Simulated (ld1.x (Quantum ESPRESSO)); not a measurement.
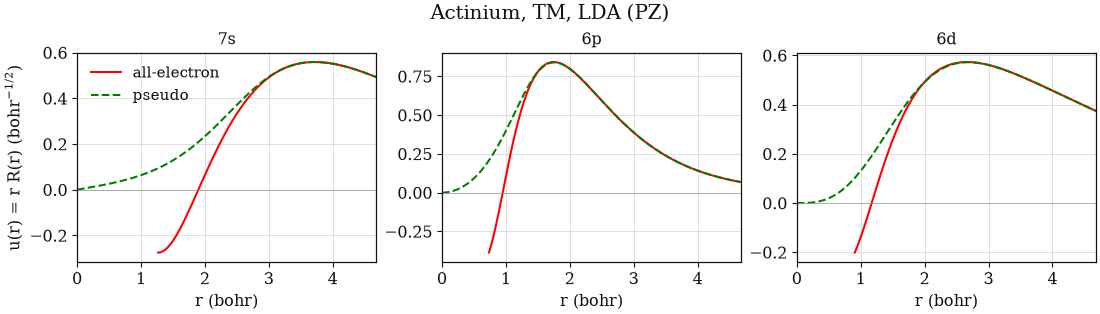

Figure 1. All-electron valence functions (solid) with their pseudo partners (dashed). The innermost oscillations of some all-electron curves aren't drawn. Reference configuration 6p6 6d1 7s2 7p0.

- Matching radii: 7s at 3.60 bohr; 6p at 2.15 bohr; 6d at 3.30 bohr. The curves merge smoothly, so the plot gives these only roughly.
- Nodes of the pseudo-waves: 7s has no node; 6p has no node; 6d has no node.
- Cutoffs needed: 35 Ry (loose) and 45 Ry (tight), as the cutoffs, on a coarse ladder, from which the occupation-weighted sum of valence levels, in a spherical-Bessel basis at the reference potential, stays within 10 and 1 mRy of its value at 400 Ry. The potential isn't sound: its ghost test gives ghost state below the valence levels: s at -13.0 eV.

## Run report: Ac, pseudopotential generation (part 1 of 2)

System: actinium (Ac, Z = 89), core [Xe] 4f14 5d10 6s2, reference valence 6p6 6d1 7s2 7p0, valence charge 9.
Method: TM potential, LDA (PZ), scalar-relativistic, made with ld1.x (Quantum ESPRESSO) 7.5.

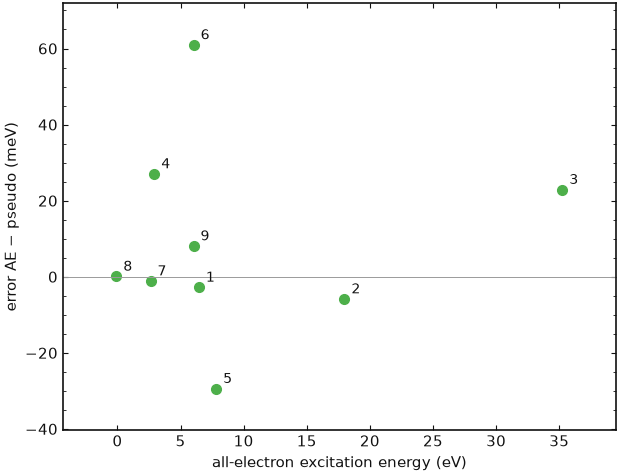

Figure 2. Errors, all-electron minus pseudo, of the energies of valence configurations relative to the unpolarised reference 6p6 6d1 7s2 7p0. An arrow marks spin-polarised runs filled by Hund’s rule. Points: 1 = 6p6 6d1 7s1 7p0; 2 = 6p6 6d1 7s0 7p0; 3 = 6p6 6d0 7s0 7p0; 4 = 6p6 6d1 7s1 7p1; 5 = 6p6 6d2 7s0 7p0; 6 = 6p6 6d1 7s0 7p2; 7 = 6p6 6d1 7s1.5 7p0; 8 = 6p6 6d1 7s2 7p0 ↑; 9 = 6p6 6d1 7s1 7p0 ↑.

- Worst configuration: 6p6 6d1 7s0 7p2 (neutral): the error is +61 meV on an all-electron energy of +6.04 eV relative to the reference, or 1 %.
- Errors in meV: 6p6 6d1 7s1 7p0: -2.7; 6p6 6d1 7s0 7p0: -5.8; 6p6 6d0 7s0 7p0: +23; 6p6 6d1 7s1 7p1: +27; 6p6 6d2 7s0 7p0: -29; 6p6 6d1 7s0 7p2: +61; 6p6 6d1 7s1.5 7p0: -1.1; 6p6 6d1 7s2 7p0 ↑: +0.1; 6p6 6d1 7s1 7p0 ↑: +8.1.
- Configurations within 10 meV and within 50 meV: 5 and 8 of 9.

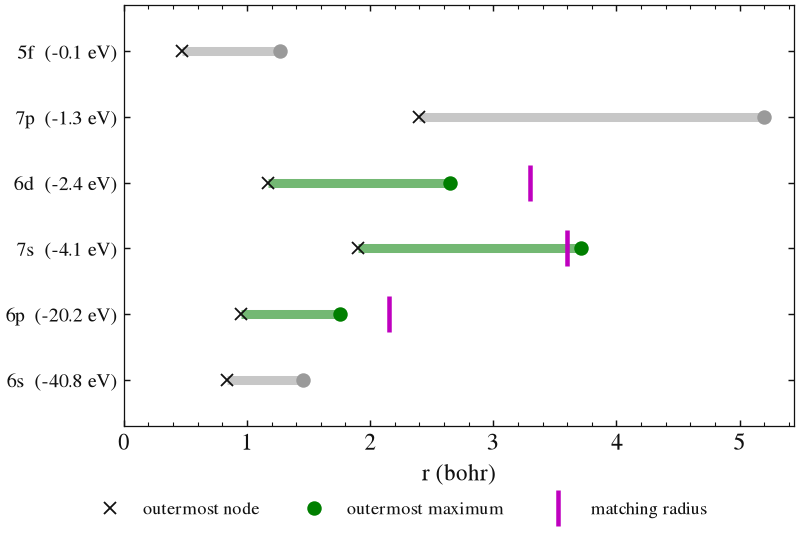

Figure 3. Outer shells of the all-electron reference atom: each bar runs from the outermost node (or the nucleus) to the outermost maximum of u(r); the tick is the radius chosen for the pseudo-wave. Shells without a tick have no pseudo-wave of their own. Levels, nodes and maxima are from ld1.x, scalar-relativistic.

- Radii against the shells: 6p: 2.15 bohr, outside the maximum; 7s: 3.60 bohr, between node and maximum; 6d: 3.30 bohr, outside the maximum.

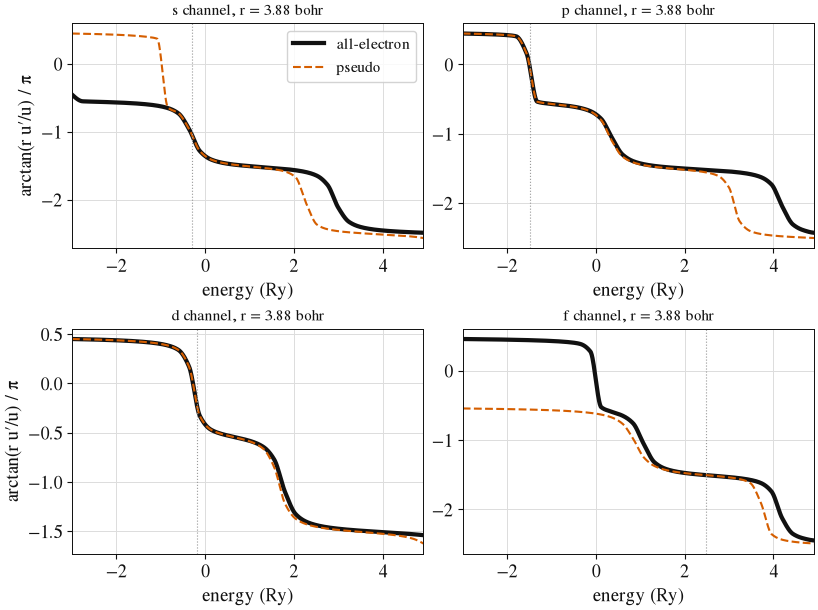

Figure 4. Unwrapped phase arctan(r u′/u) in units of π against energy, all-electron (solid) and pseudo (dashed); the pseudo phase is matched to the all-electron one at the reference energy. Here u = r R(r). A near-vertical step is a level narrower than the spacing of the points behind the curves. The dotted line marks the reference energy of the channel.

- Range over which the phases agree within 0.05 rad: s: between about -0.9 and 1.5 Ry; p: up to about 0.1 Ry; d: up to about 1.3 Ry; f: between about 1.6 and 3.3 Ry.
- Ghost states: Going away from the reference energies, the phases part by more than π/2 in: s at about 2.3 Ry (above its reference energy, pseudo phase lower); s at about -1.0 Ry (below its reference energy, pseudo phase higher, at the flagged ghost); p at about 3.1 Ry (above its reference energy, pseudo phase lower); f at about 3.8 Ry (above its reference energy, pseudo phase lower); f at about -0.0 Ry (below its reference energy, pseudo phase lower). Such a step is either a state that only one of the two atoms has or an ordinary level shifted in energy. The separate test gives: ghost state below the valence levels: s at -13.0 eV.

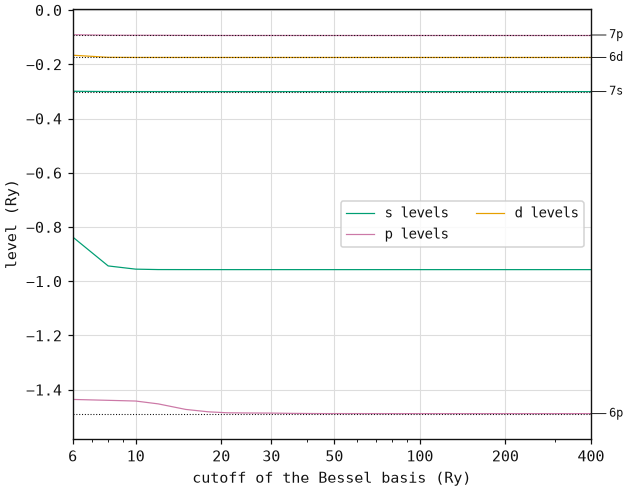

Figure 5. The pseudo-atom Hamiltonian at the reference potential is diagonalised in spherical Bessel functions (20 bohr box) up to the cutoff. Curves: the lowest levels of each channel that holds a bound state. Dotted lines: the all-electron valence levels.

- Ghost states: ghost state below the valence levels: s at -13.0 eV. A ghost is a state of the pseudo-atom that lies below a valence level of its channel, or is bound in a channel without one, and matches no all-electron valence level; bound levels above the valence ones can be real empty states. In Ry: s -0.96.
- All-electron valence levels: 7s: -0.30 Ry; 6p: -1.49 Ry; 7p: -0.09 Ry; 6d: -0.17 Ry.
- Onset of the ghost: the lowest s curve lies clearly below the lowest valence level of its channel already at the lowest cutoff, 6 Ry, and ends at -0.96 Ry.

Input and output of the run follow.

**Input file**
```
 &input
   title='Ac', zed=89., rel=1, dft='PZ', iswitch=3,
   config='[Rn] 5f-2 6d1 7s2 7p0',
   nld=4, rlderiv=3.90, eminld=-3.0, emaxld=5.0, deld=0.02
 /
 &inputp
   pseudotype=2, tm=.true., lloc=-1, rcloc=3.40,
   nlcc=.true., rcore=1.25,
   file_pseudopw='Ac.UPF', file_wfcaegen='ae.wfc', file_wfcncgen='nc.wfc', file_beta='beta', file_chi='chi'
 /
4
7S  1  0   2.00   0.00  3.60  3.60  0.0
6P  2  1   6.00   0.00  2.15  2.15  0.0
6D  3  2   1.00   0.00  3.30  3.30  0.0
5F  4  3  -2.00   2.48  2.90  2.90  0.0
 &test
   configts(1)='6p6 6d1 7s2 7p0'
 /
```

**Input of the test run**
```
 &input
   title='Ac', zed=89., rel=1, dft='PZ', iswitch=2,
   config='[Rn] 5f-2 6d1 7s2 7p0'
 /
 &test
   file_pseudo='Ac.UPF', nconf=10,
   configts(1)='6p6 6d1 7s2 7p0',
   configts(2)='6p6 6d1 7s1 7p0',
   configts(3)='6p6 6d1 7s0 7p0',
   configts(4)='6p6 6d0 7s0 7p0',
   configts(5)='6p6 6d1 7s1 7p1',
   configts(6)='6p6 6d2 7s0 7p0',
   configts(7)='6p6 6d1 7s0 7p2',
   configts(8)='6p6 6d1 7s1.5 7p0',
   configts(9)='6p6 6d1 7s2 7p0', lsdts(9)=1,
   configts(10)='6p6 6d1 7s1 7p0', lsdts(10)=1
 /
```

Run as:
```bash
ld1.x < Ac.in > Ac.out
```

**The program's output**
```
     Program LD1 v.7.5
     --------------------------- All-electron run ----------------------------

     Ac
     scalar relativistic calculation

     atomic number is 89.00
     dft =PZ   lsd =0 sic =0 latt =0  beta=0.20 tr2=1.0E-14
     Exchange-correlation= PZ
                           (   1   1   0   0   0   0   0)
     mesh =1289 r(mesh) = 100.62127 a.u. xmin = -7.00 dx = 0.01250
     1 Ry =  13.60569312 eV, c = 137.03599908

     n l     nl                  e(Ry)          e(Ha)          e(eV)
     1 0     1S 1( 2.00)     -7867.5892     -3933.7946   -107044.0048
     2 0     2S 1( 2.00)     -1452.5068      -726.2534    -19762.3619
     2 1     2P 1( 6.00)     -1219.6429      -609.8214    -16594.0869
     3 0     3S 1( 2.00)      -362.1820      -181.0910     -4927.7370
     3 1     3P 1( 6.00)      -297.0093      -148.5046     -4041.0167
     4 0     4S 1( 2.00)       -89.9274       -44.9637     -1223.5252
     4 1     4P 1( 6.00)       -68.6173       -34.3086      -933.5854
     3 2     3D 1(10.00)      -237.6322      -118.8161     -3233.1507
     5 0     5S 1( 2.00)       -19.3205        -9.6602      -262.8685
     5 1     5P 1( 6.00)       -12.8697        -6.4348      -175.1008
     4 2     4D 1(10.00)       -46.2303       -23.1151      -628.9950
     6 0     6S 1( 2.00)        -3.0004        -1.5002       -40.8226
     5 2     5D 1(10.00)        -5.8927        -2.9463       -80.1742
     4 3     4F 1(14.00)       -22.1274       -11.0637      -301.0584
     6 1     6P 1( 6.00)        -1.4882        -0.7441       -20.2485
     6 2     6D 1( 1.00)        -0.1748        -0.0874        -2.3778
     7 0     7S 1( 2.00)        -0.3006        -0.1503        -4.0903
     7 1     7P 1( 0.00)        -0.0920        -0.0460        -1.2520

     final scf error:  5.7E-15 reached in  36 iterations

     Etot =  -51381.641982 Ry,  -25690.820991 Ha, -699082.852966 eV

     Ekin =   59686.520879 Ry,   29843.260440 Ha,  812076.486660 eV
     Encl = -129474.470707 Ry,  -64737.235354 Ha,-1761589.915703 eV
     Eh   =   19269.990523 Ry,    9634.995261 Ha,  262181.577533 eV
     Exc  =    -863.682677 Ry,    -431.841338 Ha,  -11751.001456 eV

     normalization and overlap integrals

     s(1S/1S) =  1.000000  <r> =   0.0143  <r2> =    0.0003  r(max) =   0.0086
     s(2S/2S) =  1.000000  <r> =   0.0602  <r2> =    0.0043  r(max) =   0.0510
     s(2P/2P) =  1.000000  <r> =   0.0556  <r2> =    0.0038  r(max) =   0.0428
     s(3S/3S) =  1.000000  <r> =   0.1553  <r2> =    0.0276  r(max) =   0.1439
     s(3P/3P) =  1.000000  <r> =   0.1588  <r2> =    0.0293  r(max) =   0.1457
     s(4S/4S) =  1.000000  <r> =   0.3378  <r2> =    0.1288  r(max) =   0.3203
     s(4P/4P) =  1.000000  <r> =   0.3628  <r2> =    0.1494  r(max) =   0.3409
     s(3D/3D) =  1.000000  <r> =   0.1443  <r2> =    0.0243  r(max) =   0.1193
     s(5S/5S) =  1.000000  <r> =   0.7135  <r2> =    0.5691  r(max) =   0.6696
     s(5P/5P) =  1.000000  <r> =   0.8046  <r2> =    0.7268  r(max) =   0.7493
     s(4D/4D) =  1.000000  <r> =   0.3775  <r2> =    0.1641  r(max) =   0.3452
     s(6S/6S) =  1.000000  <r> =   1.5965  <r2> =    2.8481  r(max) =   1.4533
     s(5D/5D) =  1.000000  <r> =   0.9611  <r2> =    1.0507  r(max) =   0.8597
     s(4F/4F) =  1.000000  <r> =   0.3788  <r2> =    0.1688  r(max) =   0.3009
     s(6P/6P) =  1.000000  <r> =   1.9754  <r2> =    4.3974  r(max) =   1.7531
     s(6D/6D) =  1.000000  <r> =   3.5370  <r2> =   14.9041  r(max) =   2.6482
     s(7S/7S) =  1.000000  <r> =   4.3023  <r2> =   20.8772  r(max) =   3.7112
     s(7P/7P) =  1.000000  <r> =   6.2057  <r2> =   43.8852  r(max) =   5.2011

     ------------------------ End of All-electron run ------------------------

     --------------------- Generating NC pseudopotential ---------------------

      Generating local potential from pseudized AE potential:
      Matching radius rcloc =   3.4000

      Local pseudo, rcloc= 3.358 Estimated cut-off energy=     2.19 Ry

      Computing core charge for nlcc:

       r > 1.25 : true rho core
       r < 1.25 : rho core = a sin(br)/r    a=  16.30  b=   2.08

      Integrated core pseudo-charge :  14.07

      Wfc   7S  rcut= 3.620  Using Troullier-Martins method

      Wfc   6P  rcut= 2.141  Using Troullier-Martins method

      Wfc   6D  rcut= 3.275  Using Troullier-Martins method

      Wfc   5F  rcut= 2.890  Using Troullier-Martins method

     ------------------- End of pseudopotential generation -------------------

     --------------------------- All-electron run ----------------------------

     Ac
     scalar relativistic calculation

     atomic number is 89.00
     dft =PZ   lsd =0 sic =0 latt =0  beta=0.20 tr2=1.0E-14
     Exchange-correlation= PZ
                           (   1   1   0   0   0   0   0)
     mesh =1289 r(mesh) = 100.62127 a.u. xmin = -7.00 dx = 0.01250
     1 Ry =  13.60569312 eV, c = 137.03599908

     n l     nl                  e(Ry)          e(Ha)          e(eV)
     1 0     1S 1( 2.00)     -7867.5892     -3933.7946   -107044.0048
     2 0     2S 1( 2.00)     -1452.5068      -726.2534    -19762.3619
     2 1     2P 1( 6.00)     -1219.6429      -609.8214    -16594.0869
     3 0     3S 1( 2.00)      -362.1820      -181.0910     -4927.7370
     3 1     3P 1( 6.00)      -297.0093      -148.5046     -4041.0167
     4 0     4S 1( 2.00)       -89.9274       -44.9637     -1223.5252
     4 1     4P 1( 6.00)       -68.6173       -34.3086      -933.5854
     3 2     3D 1(10.00)      -237.6322      -118.8161     -3233.1507
     5 0     5S 1( 2.00)       -19.3205        -9.6602      -262.8685
     5 1     5P 1( 6.00)       -12.8697        -6.4348      -175.1008
     4 2     4D 1(10.00)       -46.2303       -23.1151      -628.9950
     6 0     6S 1( 2.00)        -3.0004        -1.5002       -40.8226
     5 2     5D 1(10.00)        -5.8927        -2.9463       -80.1742
     4 3     4F 1(14.00)       -22.1274       -11.0637      -301.0584
     6 1     6P 1( 6.00)        -1.4882        -0.7441       -20.2485
     6 2     6D 1( 1.00)        -0.1748        -0.0874        -2.3778
     7 0     7S 1( 2.00)        -0.3006        -0.1503        -4.0903
     7 1     7P 1( 0.00)        -0.0920        -0.0460        -1.2520

     final scf error:  5.7E-15 reached in  36 iterations

     Etot =  -51381.641982 Ry,  -25690.820991 Ha, -699082.852966 eV

     Ekin =   59686.520879 Ry,   29843.260440 Ha,  812076.486660 eV
     Encl = -129474.470707 Ry,  -64737.235354 Ha,-1761589.915703 eV
     Eh   =   19269.990523 Ry,    9634.995261 Ha,  262181.577533 eV
     Exc  =    -863.682677 Ry,    -431.841338 Ha,  -11751.001456 eV

     normalization and overlap integrals

     s(1S/1S) =  1.000000  <r> =   0.0143  <r2> =    0.0003  r(max) =   0.0086
     s(2S/2S) =  1.000000  <r> =   0.0602  <r2> =    0.0043  r(max) =   0.0510
     s(2P/2P) =  1.000000  <r> =   0.0556  <r2> =    0.0038  r(max) =   0.0428
     s(3S/3S) =  1.000000  <r> =   0.1553  <r2> =    0.0276  r(max) =   0.1439
     s(3P/3P) =  1.000000  <r> =   0.1588  <r2> =    0.0293  r(max) =   0.1457
     s(4S/4S) =  1.000000  <r> =   0.3378  <r2> =    0.1288  r(max) =   0.3203
     s(4P/4P) =  1.000000  <r> =   0.3628  <r2> =    0.1494  r(max) =   0.3409
     s(3D/3D) =  1.000000  <r> =   0.1443  <r2> =    0.0243  r(max) =   0.1193
     s(5S/5S) =  1.000000  <r> =   0.7135  <r2> =    0.5691  r(max) =   0.6696
     s(5P/5P) =  1.000000  <r> =   0.8046  <r2> =    0.7268  r(max) =   0.7493
     s(4D/4D) =  1.000000  <r> =   0.3775  <r2> =    0.1641  r(max) =   0.3452
     s(6S/6S) =  1.000000  <r> =   1.5965  <r2> =    2.8481  r(max) =   1.4533
     s(5D/5D) =  1.000000  <r> =   0.9611  <r2> =    1.0507  r(max) =   0.8597
     s(4F/4F) =  1.000000  <r> =   0.3788  <r2> =    0.1688  r(max) =   0.3009
     s(6P/6P) =  1.000000  <r> =   1.9754  <r2> =    4.3974  r(max) =   1.7531
     s(6D/6D) =  1.000000  <r> =   3.5370  <r2> =   14.9041  r(max) =   2.6482
     s(7S/7S) =  1.000000  <r> =   4.3023  <r2> =   20.8772  r(max) =   3.7112
     s(7P/7P) =  1.000000  <r> =   6.2057  <r2> =   43.8852  r(max) =   5.2011

     ------------------------ End of All-electron run ------------------------

     Computing logarithmic derivative in   3.87728
     Computing logarithmic derivative in   3.87728
     Computing the partial wave expansion
     R is outside the sphere for l=    0 j= 0.00
     R is outside the sphere for l=    1 j= 0.00
     R is outside the sphere for l=    2 j= 0.00
     R is outside the sphere for l=    3 j= 0.00

     ---------------------- Testing the pseudopotential ----------------------

     Ac
     scalar relativistic calculation

     atomic number is 89.00   valence charge is  9.00
     dft =PZ   lsd =0 sic =0 latt =0  beta=0.20 tr2=1.0E-14
     mesh =1289 r(mesh) = 100.62127 xmin = -7.00 dx = 0.01250

     n l     nl             e AE (Ry)        e PS (Ry)    De AE-PS (Ry)
     2 1     6P   1( 6.00)       -1.48823       -1.48824        0.00001
     3 2     6D   1( 1.00)       -0.17477       -0.17477        0.00000
     1 0     7S   1( 2.00)       -0.30063       -0.30063        0.00000
     3 1     7P   1( 0.00)       -0.09202       -0.09385        0.00183

     eps = 6.0E-15  iter =  4

     Etot =  -51381.641982 Ry,  -25690.820991 Ha, -699082.852966 eV
     Etotps =   -58.865760 Ry,     -29.432880 Ha,    -800.909460 eV

     Ekin =      10.265731 Ry,       5.132866 Ha,     139.672392 eV
     Encl =     -65.027777 Ry,     -32.513888 Ha,    -884.747973 eV
     Ehrt =      28.156339 Ry,      14.078169 Ha,     383.086503 eV
     Ecxc =     -29.567968 Ry,     -14.783984 Ha,    -402.292701 eV
     (Ecc =     -22.037039 Ry,     -11.018519 Ha,    -299.829188 eV)
     Epseu=      -2.692085 Ry,      -1.346042 Ha,     -36.627680 eV

     ---------------------- End of pseudopotential test ----------------------
```

**Output of the test run (extracts)**
```
     ---------------------- Testing the pseudopotential ----------------------

     Ac
     scalar relativistic calculation

     atomic number is 89.00   valence charge is  9.00
     dft =PZ   lsd =0 sic =0 latt =0  beta=0.20 tr2=1.0E-14
     mesh =1289 r(mesh) = 100.62127 xmin = -7.00 dx = 0.01250

     n l     nl             e AE (Ry)        e PS (Ry)    De AE-PS (Ry)
     2 1     6P   1( 6.00)       -1.48823       -1.48824        0.00001
     3 2     6D   1( 1.00)       -0.17477       -0.17477        0.00000
     1 0     7S   1( 2.00)       -0.30063       -0.30064        0.00000
     3 1     7P   1( 0.00)       -0.09202       -0.09385        0.00183

     eps = 8.7E-15  iter =  5

     Etot =  -51381.641982 Ry,  -25690.820991 Ha, -699082.852966 eV
     Etotps =   -58.865760 Ry,     -29.432880 Ha,    -800.909470 eV

     Ekin =      10.265731 Ry,       5.132865 Ha,     139.672384 eV
     Encl =     -65.027777 Ry,     -32.513889 Ha,    -884.747980 eV
     Ehrt =      28.156339 Ry,      14.078170 Ha,     383.086509 eV
     Ecxc =     -29.567968 Ry,     -14.783984 Ha,    -402.292702 eV
     (Ecc =     -22.037039 Ry,     -11.018519 Ha,    -299.829188 eV)
     Epseu=      -2.692085 Ry,      -1.346042 Ha,     -36.627680 eV

     ---------------------- End of pseudopotential test ----------------------
```

(Continued in part 2.) Outcome of the run: generated, with a ghost state.

Cost: the run behind this took 2.9 s of wall time on one thread (processor not recorded).
